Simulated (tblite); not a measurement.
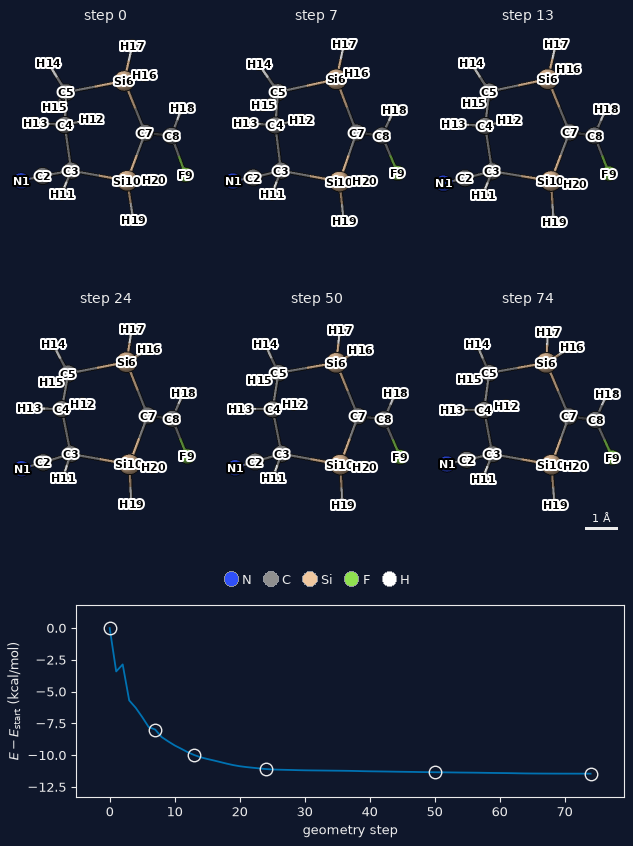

Frames of a relaxation of C$_{6}$H$_{10}$FNSi$_{2}$, marked on the history of the run. The picture is a ball-and-stick view, seen at a tilt.

Computed with GFN2-xTB geometry optimisation, gas phase (tblite 0.8.0). 

Describe the path.

Answer. The energy falls by 11.5 kcal/mol in 74 geometry steps. The atom that moves furthest after the best rigid fit is H16 (0.51 Å). By element the largest moves are H 0.51 Å, C 0.18 Å, F 0.16 Å, N 0.14 Å, Si 0.12 Å. Some distances before and after: C3–Si10 1.851 → 1.927 Å, C2–C3 1.475 → 1.430 Å, C4–C5 1.491 → 1.530 Å, Si6–C7 1.854 → 1.888 Å. Bond angles that change, for instance: C4–C5–Si6 106.0° → 114.5°, F9–C8–H18 118.5° → 110.7°, C4–C5–H14 114.2° → 108.3°. Among other motions, torsion angles change about C5–Si6 by about 20°, C4–C5 by about 20°. From step 0 to 7: H atoms move most (0.09 Å), energy −7.98 kcal/mol. From step 7 to 13: H16 moves most (0.18 Å), energy −2.00 kcal/mol. From step 13 to 24: H14 moves most (0.16 Å), energy −1.10 kcal/mol. From step 24 to 50: H15 moves most (0.13 Å), energy −0.25 kcal/mol. From step 50 to 74: H17 moves most (0.15 Å), energy −0.11 kcal/mol.

```csv
step,"E − E(0), kcal/mol"
0,0.00
1,-3.41
2,-2.86
3,-5.69
4,-6.27
5,-7.00
6,-7.79
7,-7.98
8,-8.57
9,-8.91
10,-9.23
13,-9.98
17,-10.53
20,-10.86
23,-11.04
27,-11.15
30,-11.19
34,-11.21
37,-11.23
40,-11.26
44,-11.29
47,-11.32
50,-11.34
54,-11.36
57,-11.38
61,-11.41
64,-11.43
67,-11.44
71,-11.45
74,-11.45
```

Timing: the GFN2-xTB geometry optimisation behind this (20 atoms in its input) took 1.3 s of wall time on one thread of Arm Neoverse N1, with a peak memory of 0.18 GiB. The host was shared with other jobs, which can slow a run.
